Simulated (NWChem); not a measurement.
# Energy and gradient calculation of C3H10Si (part 1 of 2)

- system: C3H10Si, SMILES C[SiH](C)C
- method: B3LYP/cc-pVDZ, RKS (NWChem 7.3.0)

The geometry comes from this level: PBE0-D4/def2-TZVP.

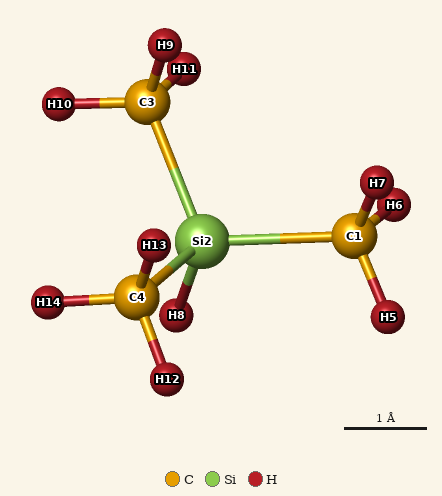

Figure 1. The structure (ball-and-stick view, seen at a tilt; atoms are numbered from 1 in the order of the input). Bond lengths as drawn: C–H 1.09 Å, C–Si 1.87 Å and H–Si 1.49 Å.

### Input file
```
start m1
memory stack 880 mb heap 220 mb global 1100 mb

geometry units angstroms noautosym nocenter noautoz
  C       -0.956800       1.082600      -1.038400
  Si      -0.338800      -0.014600       0.348900
  C        1.239400       0.684100       1.077800
  C       -0.051300      -1.756700      -0.277600
  H       -1.888100       0.697200      -1.460900
  H       -1.145900       2.098700      -0.683100
  H       -0.221600       1.141300      -1.845900
  H       -1.379500      -0.059300       1.420400
  H        2.029000       0.733500       0.322800
  H        1.601800       0.063500       1.901200
  H        1.081800       1.694100       1.464300
  H       -0.968800      -2.184000      -0.689800
  H        0.706900      -1.767300      -1.065700
  H        0.291900      -2.413100       0.526000
end

basis spherical bse
  * library cc-pVDZ
end

dft
  xc b3lyp
  grid fine
  convergence energy 1e-08
  maxiter 100
  mulliken
  noprint "final vectors analysis"
end

task dft gradient
```

Machine: 1 thread of AMD EPYC (Zen 3), 16 GiB of memory available, shared host.

Command:
```bash
nwchem m1.nw > m1.out
```

### What the program printed
```
Northwest Computational Chemistry Package (NWChem) 7.3.0
             --------------------------------------------------------

           Job information
           ---------------

    nwchem branch   = 7.3.0
    use scalapack   = T
    input           = m1.nw
    prefix          = m1.
    data base       = ./m1.db
    status          = startup
    nproc           =        1

           Memory information
           ------------------

    heap     =     28835834 doubles =      220.0 Mbytes
    stack    =    115343359 doubles =      880.0 Mbytes
    global   =    144179200 doubles =     1100.0 Mbytes (distinct from heap & stack)
    total    =    288358393 doubles =     2200.0 Mbytes
    verify   = yes
    hardfail = no

           Directory information
           ---------------------

  0 permanent = .
  0 scratch   = .

                                NWChem Input Module
                                -------------------

 Scaling coordinates for geometry "geometry" by  1.889725989
 (inverse scale =  0.529177249)

                             Geometry "geometry" -> ""
                             -------------------------

 Output coordinates in angstroms (scale by  1.889725989 to convert to a.u.)

  No.       Tag          Charge          X              Y              Z
 ---- ---------------- ---------- -------------- -------------- --------------
    1 C                    6.0000    -0.95680000     1.08260000    -1.03840000
    2 Si                  14.0000    -0.33880000    -0.01460000     0.34890000
    3 C                    6.0000     1.23940000     0.68410000     1.07780000
    4 C                    6.0000    -0.05130000    -1.75670000    -0.27760000
    5 H                    1.0000    -1.88810000     0.69720000    -1.46090000
    6 H                    1.0000    -1.14590000     2.09870000    -0.68310000
    7 H                    1.0000    -0.22160000     1.14130000    -1.84590000
    8 H                    1.0000    -1.37950000    -0.05930000     1.42040000
    9 H                    1.0000     2.02900000     0.73350000     0.32280000
   10 H                    1.0000     1.60180000     0.06350000     1.90120000
   11 H                    1.0000     1.08180000     1.69410000     1.46430000
   12 H                    1.0000    -0.96880000    -2.18400000    -0.68980000
   13 H                    1.0000     0.70690000    -1.76730000    -1.06570000
   14 H                    1.0000     0.29190000    -2.41310000     0.52600000

      Atomic Mass
      -----------

      C                 12.000000
      Si                27.976930
      H                  1.007825

 Effective nuclear repulsion energy (a.u.)     175.3326445542

            Nuclear Dipole moment (a.u.)
            ----------------------------
        X                 Y               Z
 ---------------- ---------------- ----------------
    -6.1376410383    -0.2641836932     6.3205665140

            XYZ format geometry
            -------------------
    14
 geometry
 C                    -0.95680000     1.08260000    -1.03840000
 Si                   -0.33880000    -0.01460000     0.34890000
 C                     1.23940000     0.68410000     1.07780000
 C                    -0.05130000    -1.75670000    -0.27760000
 H                    -1.88810000     0.69720000    -1.46090000
 H                    -1.14590000     2.09870000    -0.68310000
 H                    -0.22160000     1.14130000    -1.84590000
 H                    -1.37950000    -0.05930000     1.42040000
 H                     2.02900000     0.73350000     0.32280000
 H                     1.60180000     0.06350000     1.90120000
 H                     1.08180000     1.69410000     1.46430000
 H                    -0.96880000    -2.18400000    -0.68980000
 H                     0.70690000    -1.76730000    -1.06570000
 H                     0.29190000    -2.41310000     0.52600000

 ==============================================================================
                                internuclear distances
 ------------------------------------------------------------------------------
       center one      |      center two      | atomic units |  angstroms
 ------------------------------------------------------------------------------
    2 Si               |   1 C                |     3.54059  |     1.87360
    3 C                |   2 Si               |     3.54050  |     1.87355
    4 C                |   2 Si               |     3.54044  |     1.87352
    5 H                |   1 C                |     2.06522  |     1.09287
    6 H                |   1 C                |     2.06530  |     1.09291
    7 H                |   1 C                |     2.06666  |     1.09363
    8 H                |   2 Si               |     2.82397  |     1.49438
    9 H                |   3 C                |     2.06658  |     1.09359
   10 H                |   3 C                |     2.06531  |     1.09292
   11 H                |   3 C                |     2.06519  |     1.09285
   12 H                |   4 C                |     2.06517  |     1.09284
   13 H                |   4 C                |     2.06671  |     1.09365
   14 H                |   4 C                |     2.06527  |     1.09290
 ------------------------------------------------------------------------------
                         number of included internuclear distances:         13
 ==============================================================================

 ==============================================================================
                                 internuclear angles
 ------------------------------------------------------------------------------
        center 1       |       center 2       |       center 3       |  degrees
 ------------------------------------------------------------------------------
    2 Si               |   1 C                |   5 H                |   111.15
    2 Si               |   1 C                |   6 H                |   111.15
    2 Si               |   1 C                |   7 H                |   110.88
    5 H                |   1 C                |   6 H                |   107.82
    5 H                |   1 C                |   7 H                |   107.84
    6 H                |   1 C                |   7 H                |   107.85
    1 C                |   2 Si               |   3 C                |   110.34
    1 C                |   2 Si               |   4 C                |   110.34
    1 C                |   2 Si               |   8 H                |   108.59
    3 C                |   2 Si               |   4 C                |   110.34
    3 C                |   2 Si               |   8 H                |   108.59
    4 C                |   2 Si               |   8 H                |   108.59
    2 Si               |   3 C                |   9 H                |   110.88
    2 Si               |   3 C                |  10 H                |   111.14
    2 Si               |   3 C                |  11 H                |   111.15
    9 H                |   3 C                |  10 H                |   107.84
    9 H                |   3 C                |  11 H                |   107.85
   10 H                |   3 C                |  11 H                |   107.83
    2 Si               |   4 C                |  12 H                |   111.15
    2 Si               |   4 C                |  13 H                |   110.88
    2 Si               |   4 C                |  14 H                |   111.15
   12 H                |   4 C                |  13 H                |   107.85
   12 H                |   4 C                |  14 H                |   107.83
   13 H                |   4 C                |  14 H                |   107.84
 ------------------------------------------------------------------------------
                            number of included internuclear angles:         24
 ==============================================================================

 Summary of "ao basis" -> "" (spherical)
 ------------------------------------------------------------------------------
       Tag                 Description            Shells   Functions and Types
 ---------------- ------------------------------  ------  ---------------------
 *                          cc-pVDZ                   on all atoms

                                 NWChem DFT Module
                                 -----------------

                      Basis "ao basis" -> "ao basis" (spherical)
                      -----
  [basis functions not shown]

 Summary of "ao basis" -> "ao basis" (spherical)
 ------------------------------------------------------------------------------
       Tag                 Description            Shells   Functions and Types
 ---------------- ------------------------------  ------  ---------------------
 C                          cc-pVDZ                  6       14   3s2p1d
 Si                         cc-pVDZ                  8       18   4s3p1d
 H                          cc-pVDZ                  3        5   2s1p

 Summary of "ao basis" -> "ao basis" (spherical)
 ------------------------------------------------------------------------------
       Tag                 Description            Shells   Functions and Types
 ---------------- ------------------------------  ------  ---------------------
 C                          cc-pVDZ                  6       14   3s2p1d
 Si                         cc-pVDZ                  8       18   4s3p1d
 H                          cc-pVDZ                  3        5   2s1p

  Caching 1-el integrals
  itol2e modified to match energy
  convergence criterion.
  tol_rho modified to match energy
  convergence criterion.

            General Information
            -------------------
          SCF calculation type: DFT
          Wavefunction type:  closed shell.
          No. of atoms     :    14
          No. of electrons :    42
           Alpha electrons :    21
            Beta electrons :    21
          Charge           :     0
          Spin multiplicity:     1
          Use of symmetry is: off; symmetry adaption is: off
          Maximum number of iterations: 100
          AO basis - number of functions:   110
                     number of shells:    56
          Convergence on energy requested:  1.00D-08
          Convergence on density requested:  1.00D-05
          Convergence on gradient requested:  5.00D-04

              XC Information
              --------------
                         B3LYP Method XC Potential
                     Hartree-Fock (Exact) Exchange  0.200
                        Slater Exchange Functional  0.800 local
                    Becke 1988 Exchange Functional  0.720 non-local
              Lee-Yang-Parr Correlation Functional  0.810
                  VWN I RPA Correlation Functional  0.190 local
```

Time and hardware: the NWChem run behind this (14 atoms in its input) took 75 s of wall time on one thread of AMD EPYC 7R43 (Zen 3). The machine was shared, so the time is rough.
